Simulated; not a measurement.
**LaYN2 (built on the sites of a database entry of LaN): following an unstable mode**

Which phase does LaYN2 (built on the sites of a database entry of LaN) fall into along its unstable mode, and how much energy does it gain?

Main program and level: unnamed code; DFT PBEsol, scalar-relativistic, plane waves, PAW.

The structure was built from a prototype and need not be the compound's stable phase.

## Step 1: The structure

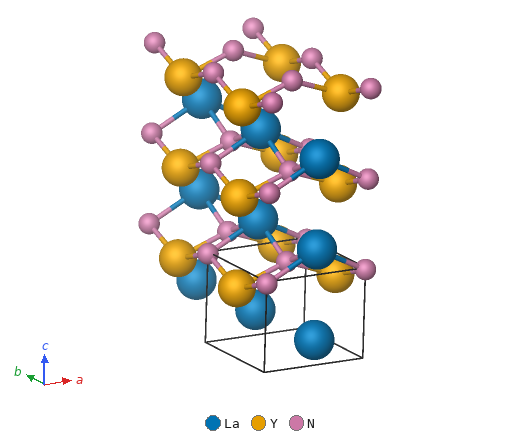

Start, viewed slightly off an axis; lanthanum blue, yttrium orange, nitrogen pink. 1×2×3 cells are drawn. Bonds to atoms that aren't drawn are left out. Some periodic images of atoms are drawn too.

As a file:

```cif
data_structure
_symmetry_space_group_name_H-M 'P4mm'
_symmetry_Int_Tables_number 99
_cell_length_a 4.3143
_cell_length_b 4.3143
_cell_length_c 3.5512
_cell_angle_alpha 90.000
_cell_angle_beta 90.000
_cell_angle_gamma 90.000
_cell_volume 66.10
loop_
_atom_site_label
_atom_site_type_symbol
_atom_site_symmetry_multiplicity
_atom_site_Wyckoff_symbol
_atom_site_fract_x
_atom_site_fract_y
_atom_site_fract_z
_atom_site_occupancy
La1 La 1 b 0.50000 0.50000 0.27975 1
Y1 Y 1 a 0.00000 0.00000 0.76287 1
N1 N 2 c 0.50000 0.00000 0.97869 1
```

## Step 2: Phonons on a q mesh

The cell comes from relaxations at this level that are not shown. Stability and thermal properties need the whole zone. Linear response on a 2×2×2 q mesh gives force constants as far as a supercell of that size would, and the tensors from the zone-centre run are typed in so that the long-range dipole term is interpolated apart.

File input.yaml:

```yaml
crystal:
  lattice:
    - [4.314313782, 0.0, 0.0]
    - [0.0, 4.314313782, 0.0]
    - [0.0, 0.0, 3.5512200947]
  atoms:
    - { symbol: La, position: [0.5, 0.0, 0.2797470741] }
    - { symbol: "Y", position: [0.0, 0.5, 0.7628657934] }
    - { symbol: "N", position: [0.5, 0.5, -0.0213064337] }
    - { symbol: "N", position: [0.0, 0.0, -0.0213064337] }
kpoints:
  mp_grid: { grid: [6, 6, 6] }
hamiltonian:
  xc: pbesol
scf:
  occupations: { method: fixed }
output:
  eigenvalues: true
phonons:
  method: dfpt
  qmesh: [2, 2, 2]
  temperatures: { t_max: 1000, t_step: 50 }
  qpath:
    path:
      - [[0.0, 0.0, 0.0], [0.0, 0.5, 0.0], [0.5, 0.5, 0.0], [0.0, 0.0, 0.0], [0.0, 0.0, 0.5], [0.0, 0.5, 0.5], [0.5, 0.5, 0.5], [0.0, 0.0, 0.5]]
      - [[0.0, 0.5, 0.0], [0.0, 0.5, 0.5]]
      - [[0.5, 0.5, 0.0], [0.5, 0.5, 0.5]]
    npoints: 10
  non_analytic_term:
    high_frequency_dielectric_tensor: [[11.5581, 0.0, 0.0], [0.0, 11.5581, 0.0], [0.0, 0.0, 7.4669]]
    born_effective_charges:
      - { species: La, tensor: [[4.3888, 0.0, 0.0], [0.0, 4.3888, 0.0], [0.0, 0.0, 2.7959]] }
      - { species: "Y", tensor: [[4.9205, 0.0, 0.0], [0.0, 4.9205, 0.0], [0.0, 0.0, 2.0368]] }
      - { species: "N", tensor: [[-4.6262, 0.0, 0.0], [0.0, -4.6831, 0.0], [0.0, 0.0, -2.4164]] }
      - { species: "N", tensor: [[-4.6831, 0.0, 0.0], [0.0, -4.6262, 0.0], [0.0, 0.0, -2.4164]] }
    source: "zone-centre run at this cell"
```

Command:

```
dft run input.yaml --threads 8 --pin off --max-ram 14336MiB --backend cpu --events-out ev --progress --plain --runs-dir out
```

Numbers of over 12 decimals in the logs are rounded to 6 here.

Output:

```text
Warning: phonons: the dynamical matrix that this run interpolates holds no multipole term above the dipole-dipole one, and a site of this crystal is no centre of inversion, so its interpolated transverse optical and acoustic branches and sound speeds can stay off near Gamma, and the density of states and the thermodynamics with them. What a run solves at a wave vector of phonons.qpoints, Gamma apart, where the deck admits one, is free of this, and under fd what a larger phonons.supercell samples
Engine: dft, aarch64-unknown-linux-gnu
Pseudopotentials: kind: paw
Pseudopotential: La, paw, valence charge 11, recommended cutoff 420 eV (normal), La.paw
Pseudopotential: Y, paw, valence charge 11, recommended cutoff 420 eV (normal), Y.paw
Pseudopotential: N, paw, valence charge 5, recommended cutoff 420 eV (normal), N.paw
Functional definition: PBEsol
  exchange = pbesol_x
  correlation = pbesol_c
Crystal: 4 atoms, lattice volume = 66.100 Å³
Basis set: ecut = 420 eV, 1283 PW (Γ), exchange–correlation on 60×60×48 points (8 copies of the dense FFT grid, shifted against one another)
Bands: 20, of which v1, the nominal top of the filled ones, is band 16 counted from 1 (15 counted from 0)
Symmetry: 8 space group operations
k-points: 40 of 216 (time reversal used)
Non-local potential: La, projectors of the file, l = 0: 3, l = 1: 2, l = 2: 2, l = 3: 3
Non-local potential: Y, projectors of the file, l = 0: 3, l = 1: 2, l = 2: 2, l = 3: 1
Non-local potential: N, projectors of the file, l = 0: 2, l = 1: 2, l = 2: 1
PAW form: soft (Blöchl's): semilocal exchange-correlation on the pseudo side does not see the compensation charge
PAW frozen core: La, regenerated for the run's functional, and the local potential with it (the file was generated under x = pbe(κ = 0.804, μ = 0.219515), c = pbe(β = 0.066725))
PAW frozen core: Y, regenerated for the run's functional, and the local potential with it (the file was generated under x = pbe(κ = 0.804, μ = 0.219515), c = pbe(β = 0.066725))
PAW frozen core: N, regenerated for the run's functional, and the local potential with it (the file was generated under x = pbe(κ = 0.804, μ = 0.219515), c = pbe(β = 0.066725))
PAW one-centre angular grid: La, 590 points (default); XC on 64 Gauss nodes
PAW one-centre angular grid: Y, 590 points (default); XC on 64 Gauss nodes
PAW one-centre angular grid: N, 110 points (default); XC on 64 Gauss nodes
Initial density: superposition of atomic densities (neutral atoms: chi_scale 0, normalization atom), corrected by the library's trained network
Initial wavefunctions: pseudopotential atomic-orbital guess
Functional: x = pbesol(κ = 0.804, μ = 0.123457), c = pbesol(β = 0.046)
SCF iter   1: F=—  HF=-10718.523408 eV  |F-HF|=—  |Δ(HF+E_count)|=         —  Δρ=1.21e-2  dr2=1.07e-1  ethr=1.77e-3  ⟨swp⟩=4.3  Hψ=3071  notcnv=0  defer=59
preconditioner: auto → Resta (q_TF=auto, 2.418 Å⁻¹)  ε∞=4.4  [insulator: Δε(μ)=0.965 eV  Ē_g=13.081 eV  n_scr=18 (ndim 8)  ℏωp=24.2 eV  f_vac=0.000  ε∞_Penn≈4.4]
SCF iter   2: F=—  HF=-10718.506262 eV  |F-HF|=—  |Δ(HF+E_count)|=   1.71e-2  Δρ=4.82e-3  dr2=1.69e-2  ethr=3.33e-4  ⟨swp⟩=2.3  Hψ=1561  notcnv=0  defer=79
SCF iter   3: F=—  HF=-10718.503277 eV  |F-HF|=—  |Δ(HF+E_count)|=   2.98e-3  Δρ=2.13e-3  dr2=2.77e-3  ethr=5.30e-5  ⟨swp⟩=2.0  Hψ=1347  notcnv=0  defer=77
SCF iter   4: F=—  HF=-10718.502868 eV  |F-HF|=—  |Δ(HF+E_count)|=   4.09e-4  Δρ=3.23e-4  dr2=9.89e-5  ethr=8.66e-6  ⟨swp⟩=2.5  Hψ=1367  notcnv=0  defer=80
SCF iter   5: F=—  HF=-10718.502864 eV  |F-HF|=—  |Δ(HF+E_count)|=   3.86e-6  Δρ=6.68e-5  dr2=3.36e-6  ethr=3.09e-7  ⟨swp⟩=2.0  Hψ=1270  notcnv=0  defer=73
SCF iter   6: F=—  HF=-10718.502866 eV  |F-HF|=—  |Δ(HF+E_count)|=   1.74e-6  Δρ=1.48e-5  dr2=1.15e-7  ethr=1.05e-8  ⟨swp⟩=2.6  Hψ=1457  notcnv=0  defer=13
SCF iter   7: F=—  HF=-10718.502866 eV  |F-HF|=—  |Δ(HF+E_count)|=   4.85e-8  Δρ=1.90e-6  dr2=1.68e-9  ethr=3.58e-10  ⟨swp⟩=2.2  Hψ=1327  notcnv=0  defer=12
SCF iter   8: F=—  HF=-10718.502866 eV  |F-HF|=—  |Δ(HF+E_count)|=  9.00e-10  Δρ=3.76e-7  dr2=6.12e-11  ethr=5.24e-12  ⟨swp⟩=2.0  Hψ=1410  notcnv=0  defer=12
SCF iter   9: F=-10718.502866 eV  HF=-10718.502866 eV  |F-HF|=3.64e-12  |Δ(HF+E_count)|=  2.55e-11  Δρ=7.08e-8  dr2=3.19e-12  ethr=1.00e-12  ⟨swp⟩=9.4  Hψ=4676  notcnv=0
SCF 1 converged in 9 iterations: F = -10718.502866 eV  dr2 = 3.19e-12
  greatest PAW one-centre occupation: 0.993 electrons in one spin orbital (limit 2), on the Y atom at site 1 (counted from 0), in its partial waves of l = 0
NSCF: frozen V_eff on 40 k-points
NSCF: frozen V_eff on 64 k-points
DFPT response loops at q = (0, 0, 0) (fractional): preconditioner auto → Resta (q_TF=auto, 2.418 Å⁻¹)  ε∞=7.6 (no band partly filled); β = 1.00, the filter's whole step (`scf.mixing.beta` (0.50) is not read by the response loops at its default; to damp them type it under 1.00, their step now; it binds the ground state too); Broyden in place of MSR1
NSCF: frozen V_eff on 128 k-points
DFPT response loops at q = (0, 0, -0.5) (fractional): mixed as the last ones told, above
NSCF: frozen V_eff on 128 k-points
DFPT response loops at q = (0, -0.5, 0) (fractional): mixed as the last ones told, above
NSCF: frozen V_eff on 128 k-points
DFPT response loops at q = (0, -0.5, -0.5) (fractional): mixed as the last ones told, above
NSCF: frozen V_eff on 128 k-points
DFPT response loops at q = (-0.5, -0.5, 0) (fractional): mixed as the last ones told, above
NSCF: frozen V_eff on 128 k-points
DFPT response loops at q = (-0.5, -0.5, -0.5) (fractional): mixed as the last ones told, above
SCF converged after 9 iterations
Free energy (F): -10718.502866 eV
Harris-Foulkes:  -10718.502866 eV  (|F-HF|=3.64e-12)
Internal energy: -10718.502866 eV  (E = F + TS)
E sigma→0 (E₀):  -10718.502866 eV
Fermi energy:    12.013547 eV
--- Per-component energies (eV) ---
  E_band       = -46.783993
  E_kinetic    = 760.817298
  E_local      = -1099.832826  (includes V_loc(G=0)·N_el)
  E_nonlocal   = 241.495106
  E_hartree    = 355.174782
  E_xc         = -432.474556
  E_vxc        = -501.905833  (∫ρ·V_xc dr)
  E_paw        = -8347.057318  (= ΣΔE_a)
  E_vpaw       = -157.707477  (= ΣTr[D̂ρ^β])
  E_aug_tail   = 0.000178  (compensation charges beyond the density's cutoff)
  E_ewald      = -2197.000011
  E_core_change = 0.374480  (= ΣΔE_core)
  E_smearing   = -0.000000  (= −TS)
  E_closure    = 0.000000  (closes the sum)
  Σ components = -10718.502866   (vs F -10718.502866, Δ=0.00e0)
--- Band table (eV; the first three rows and the last of 40) ---
  k-point 0: bands = [... 12 lower, 10.4481, 10.9162, 11.8048, 11.8048, 13.2181, 13.5587, 15.2424, 15.3775]
  k-point 1: bands = [... 12 lower, 10.1852, 10.2676, 11.5020, 11.5020, 13.6959, 13.7697, 15.4825, 15.7655]
  k-point 2: bands = [... 12 lower, 9.6896, 9.6896, 10.9928, 10.9928, 14.3092, 15.0041, 16.1071, 16.1580]
  k-point 39: bands = [... 12 lower, 10.3457, 10.4424, 10.4825, 10.9445, 13.6679, 15.1786, 15.1786, 15.8434]
--- Phonons (Γ-DFPT): 7 representative perturbations + reference (Σ response iterations 21) ---
  ASR residual: 1.760e-5 → 0.000e0 eV/Å²; symmetrization residual: 1.713e-6 eV/Å²
  ASR residual per site (eV/Å²): 1.56e-5 1.15e-5 1.76e-5 1.76e-5
  Γ frequencies (cm⁻¹): 0.00 0.00 0.00 174.36 186.75 186.75 200.25 314.49 314.49 353.96 474.10 474.10
--- Phonons (arbitrary-q DFPT): 6 irreducible q on the 2×2×2 mesh ---
  q = [0.0000, 0.0000, 0.0000] (star 1, of the zone-centre solve; hermiticity 3.65e-7, symmetrization 2.20e-13): -0.00 -0.00 0.00 174.36 186.75 186.75 200.25 314.49 314.49 353.96 474.10 474.10
  q = [0.0000, 0.0000, -0.5000] (star 1, 7 solved perturbations in 400 linear systems a pass and spin channel, the states on 64 of 216 k-point pairs; hermiticity 5.10e-5, symmetrization 4.43e-5): 65.25 65.25 113.06 140.05 140.05 222.42 322.26 346.49 346.49 479.42 479.42 492.17
  q = [0.0000, -0.5000, 0.0000] (star 2, 12 solved perturbations on 64 of 216 k-point pairs; hermiticity 1.30e-7, symmetrization 4.07e-14): 35.67 39.79 127.33 159.16 178.53 185.93 266.74 276.91 388.93 421.80 541.14 572.64
  q = [0.0000, -0.5000, -0.5000] (star 2, 12 solved perturbations on 64 of 216 k-point pairs; hermiticity 9.53e-5, symmetrization 3.53e-5): 99.50 105.33 112.03 141.73 209.15 215.96 360.56 371.37 408.96 424.91 480.75 547.22
  q = [-0.5000, -0.5000, 0.0000] (star 1, 7 solved perturbations in 400 linear systems a pass and spin channel, the states on 64 of 216 k-point pairs; hermiticity 1.74e-7, symmetrization 2.72e-13): -91.99 -91.99 119.48 146.82 220.93 220.93 264.00 264.00 339.83 377.17 587.44 616.75
  q = [-0.5000, -0.5000, -0.5000] (star 1, 7 solved perturbations in 400 linear systems a pass and spin channel, the states on 64 of 216 k-point pairs; hermiticity 5.75e-5, symmetrization 3.26e-5): 141.50 141.50 178.98 200.70 200.70 216.84 285.57 285.57 321.82 370.72 541.95 608.07
  sum rule: each row above includes the acoustic sum rule's correction from the zone centre's row sums; it moved no ω² by more than (0.58 cm⁻¹)²
  mesh force constants: q→R imaginary residual 0.00e0; ASR residual 1.760e-5 → 0.000e0 eV/Å²; symmetrization residual 5.329e-15 eV/Å²
  interpolated dispersion: 94 rows × 12 modes
  density of states and harmonic sums: on the 14×14×18 q-mesh, interpolated from the force constants of a 2×2×2 supercell (with the dipole–dipole term of supplied tensors)
  largest difference from the sums on the solved wave vectors: F 3.52e-2 eV, S 5.54e-5 and C_V 1.95e-5 eV/K
  zero-point energy: 0.203644 eV/cell   skipped modes (ω ≤ 0): 153, of them read as no rigid motion or as one in doubt: 150 (3.940e-1 modes/cell left out, lowest -91.99 cm⁻¹)   left out of the sums: 3.29e-2 of the cell's modes: C_V's classical limit lies that fraction below 3 k_B per atom; for a crystal, a wire or a layer, F and S can be off by more, and a phonons.interpolated_qmesh denser along its periods is the remedy for the sampling
```

It took 66 s on 8 threads of Arm Neoverse V1, shared host; peak memory 0.68 GiB.

A gap read on the k-mesh alone can miss the band edges.

This step gave:

```
gap on the k-mesh                                       : 1.038 eV
volume per atom                                         : 16.52 Å³
sum-rule residual before enforcement                    : 1.76e-5 eV/Å²
lowest frequency on the path                            : -91.99 cm⁻¹
point group                                             : 4mm
highest frequency on the path or at a solved wavevector : 616.8 cm⁻¹
highest optical mode at the zone centre (no LO-TO term) : 474.1 cm⁻¹
lowest optical zone-centre mode                         : 174.4 cm⁻¹
lowest mode on the q mesh (acoustic modes at Γ apart)   : -91.99 cm⁻¹
```

Frequencies (cm⁻¹) solved at each irreducible wavevector; negative means imaginary. Frequencies by wavevector, by row:

```csv
q in reciprocal lattice units,star,mode 1,mode 2,mode 3,mode 4,mode 10,mode 11,mode 12
0 0 0,1,0,0,0,174.4,354,474.1,474.1
0 0 -0.5,1,65.2,65.2,113.1,140.1,479.4,479.4,492.2
0 -0.5 0,2,35.7,39.8,127.3,159.2,421.8,541.1,572.6
0 -0.5 -0.5,2,99.5,105.3,112,141.7,424.9,480.8,547.2
-0.5 -0.5 0,1,-92,-92,119.5,146.8,377.2,587.4,616.8
-0.5 -0.5 -0.5,1,141.5,141.5,179,200.7,370.7,542,608.1
```

Interpolated from a 2×2×2 q mesh, rough between the solved points, with the LO-TO term (at Γ the limit along the path; where Γ stands inside the path, tables give the limit on arrival). The phonon branches at the labelled points (cm⁻¹):

```csv
point,branch 1,branch 2,branch 3,branch 4,branch 9,branch 10,branch 11,branch 12
Γ,0,0,0,174,354,470,474,573
X,36,40,127,159,389,422,541,573
M,-92,-92,120,147,340,377,587,617
Γ,0,0,0,174,354,470,474,573
Z,65,65,113,140,346,479,479,492
R,100,105,112,142,409,425,481,547
A,142,142,179,201,322,371,542,608
Z,65,65,113,140,346,479,479,492
jump to X,36,40,127,159,389,422,541,573
R,100,105,112,142,409,425,481,547
jump to M,-92,-92,120,147,340,377,587,617
A,142,142,179,201,322,371,542,608
```

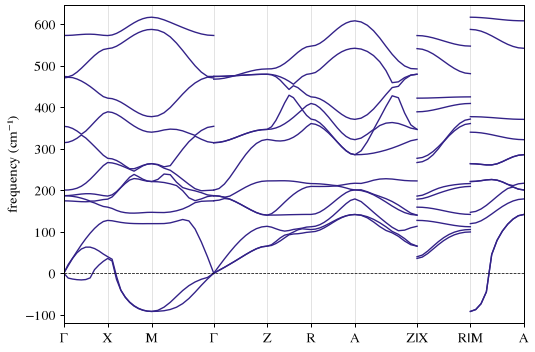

Phonon branches along the path.

Symmetry leaves 6 wavevectors to solve. The lowest mode among them, the acoustic zeros apart, lies at q = (-0.5, -0.5, 0) and is imaginary, 92.0i cm⁻¹, so the energy falls along it.

## Step 3: The mode frozen in, largest atomic shift 0 Å

The mode followed lies at q = (-0.5, -0.5, 0) with frequency 92.0i cm⁻¹ and is 2-fold degenerate, the softest among the wavevectors solved. At small amplitude the distorted cell has space group no. 35 by a symmetry search on the positions. The undistorted cell that holds it gives the zero of energy on the same k mesh.

System of this step: LaYN2 (built on the sites of a database entry of LaN). It takes space group P4mm (No. 99, tetragonal). Conventional cell: a = 4.314 Å, b = 4.314 Å, c = 3.551 Å, α = 90.00°, β = 90.00°, γ = 90.00°. Nearest to La lie 4 N at 2.41 Å. Y has 4 N at 2.29 Å nearest. Nearest to N lie 2 Y at 2.29 Å and 2 La at 2.41 Å. Farther neighbours and most contacts between anions are not listed.

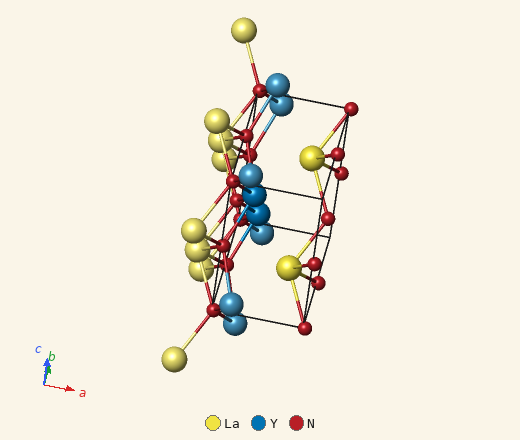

The cell of this step (lanthanum yellow, yttrium blue, nitrogen red). Some periodic images of atoms are drawn too.

File input.yaml:

```yaml
crystal:
  lattice:
    - [0.0, 0.0, -3.5512200947]
    - [-4.314313782, -4.314313782, 0.0]
    - [-4.314313782, 4.314313782, 0.0]
  atoms:
    - { symbol: La, position: [0.7202529259, 0.25, 0.25] }
    - { symbol: La, position: [0.7202529259, 0.75, 0.75] }
    - { symbol: "Y", position: [0.2371342066, 0.75, 0.25] }
    - { symbol: "Y", position: [0.2371342066, 0.25, 0.75] }
    - { symbol: "N", position: [0.0213064337, 0.0, 0.5] }
    - { symbol: "N", position: [0.0213064337, 0.5, 0.0] }
    - { symbol: "N", position: [0.0213064337, 0.0, 0.0] }
    - { symbol: "N", position: [0.0213064337, 0.5, 0.5] }
kpoints:
  mp_grid: { grid: [6, 4, 4] }
hamiltonian:
  xc: pbesol
scf:
  occupations: { method: gaussian, width: 0.02 }
output:
  forces: true
  stress: true
  eigenvalues: true
```

Output:

```text
[...]
Crystal: 8 atoms, lattice volume = 132.200 Å³
Basis set: ecut = 420 eV, 2575 PW (Γ), exchange–correlation on 48×90×90 points (8 copies of the dense FFT grid, shifted against one another)
Bands: 40, of which v1, the nominal top of the filled ones, is band 32 counted from 1 (31 counted from 0)
Symmetry: 16 space group operations
[...]
k-points: 24 of 96 (time reversal used)
[...]
k-point 0: bands = [... 28 lower, 11.2740, 11.2740, 11.8057, 11.8057, 13.0596, 13.2181, 13.5587, 14.3616, ... 3 higher]
  k-point 1: bands = [... 28 lower, 10.7932, 10.9162, 11.5652, 11.9725, 13.3701, 13.5698, 14.1335, 14.1819, ... 3 higher]
  k-point 2: bands = [... 28 lower, 10.5520, 10.5520, 11.9543, 11.9543, 13.7304, 13.7304, 14.3124, 14.3124, ... 3 higher]
  k-point 23: bands = [... 28 lower, 10.1584, 10.1584, 10.9021, 10.9021, 15.1394, 15.1394, 15.2251, 15.2251, ... 3 higher]
[key lines of the parts left out:]
SCF converged after 7 iterations
Free energy (F): -21437.004339 eV
Fermi energy:    12.512296 eV
P = ⅓ Tr σ = -0.0067 GPa (-0.067 kbar)
```

Elapsed: 2.1 s, on 8 threads; peak memory 0.59 GiB.

Numbers from this step:

| Quantity | Value |
| --- | --- |
| pressure | -0.006724 GPa |
| gap on the k-mesh | 1.079 eV |
| energy from the undistorted cell | 0 meV/atom |

At this level the gap is 1.08 eV on the k-mesh of the self-consistent run, which can miss the band edges.

## Step 4: The mode frozen in, largest atomic shift 0.6 Å

The atoms are moved along the unstable eigenvector, the largest shift by 0.6 Å, with the cell fixed.

input.yaml, the sections that differ from step 3:

```yaml
crystal:
  lattice:
    - [0.0, 0.0, -3.5512200947]
    - [-4.314313782, -4.314313782, 0.0]
    - [-4.314313782, 4.314313782, 0.0]
  atoms:
    - { symbol: La, position: [0.7202529259, 0.2230295858, 0.2230295858] }
    - { symbol: La, position: [0.7202529259, 0.7769704142, 0.7769704142] }
    - { symbol: "Y", position: [0.2371342066, 0.7244673071, 0.2755326929] }
    - { symbol: "Y", position: [0.2371342066, 0.2755326929, 0.7244673071] }
    - { symbol: "N", position: [0.0213064337, 0.0, 0.5] }
    - { symbol: "N", position: [0.0213064337, 0.5, 0.0] }
    - { symbol: "N", position: [0.19026245, 0.0, 0.0] }
    - { symbol: "N", position: [-0.1476495825, 0.5, 0.5] }
# kpoints, hamiltonian, scf, output: as in step 3
```

Output:

```text
[...]
Crystal: 8 atoms, lattice volume = 132.200 Å³
Basis set: ecut = 420 eV, 2575 PW (Γ), exchange–correlation on 48×90×90 points (8 copies of the dense FFT grid, shifted against one another)
Bands: 40, of which v1, the nominal top of the filled ones, is band 32 counted from 1 (31 counted from 0)
Symmetry: 4 space group operations
[...]
k-points: 28 of 96 (time reversal used)
[...]
k-point 0: bands = [... 28 lower, 11.2552, 11.3340, 11.4251, 11.5584, 13.3352, 13.7917, 13.9336, 14.1790, ... 3 higher]
  k-point 1: bands = [... 28 lower, 10.8273, 11.0699, 11.3666, 11.7077, 13.5441, 13.6197, 14.2550, 14.3487, ... 3 higher]
  k-point 2: bands = [... 28 lower, 10.5828, 10.6373, 11.3603, 11.8209, 13.5034, 13.5943, 14.4826, 14.4920, ... 3 higher]
  k-point 27: bands = [... 28 lower, 10.2980, 10.4317, 10.9056, 11.0101, 13.8961, 14.8080, 15.0571, 15.1300, ... 3 higher]
[key lines of the parts left out:]
SCF converged after 9 iterations
Free energy (F): -21437.423567 eV
Fermi energy:    12.312715 eV
P = ⅓ Tr σ = -1.4453 GPa (-14.453 kbar)
```

Elapsed: 2.7 s, on 8 threads; peak memory 0.62 GiB.

Numbers from this step:

```
pressure                         : -1.445 GPa
gap on the k-mesh                : 0.9003 eV
energy from the undistorted cell : -52.40 meV/atom
```

The energy, extrapolated to zero smearing, is -52.40 meV/atom against the undistorted cell.

The run ends at a pressure of -1.45 GPa, with forces up to 0.63 eV/Å.

[end of part 1 of 3]

[Logs are printed without paths, hosts, clocks, repeated set-up lines and the standing remarks that a program may print on its own settings, such as how far it seeks lower states.]

[Hosts, paths, dates, database ids (printed as entryN), source tags and the programs' standing remarks are cut or masked in the printed files.]
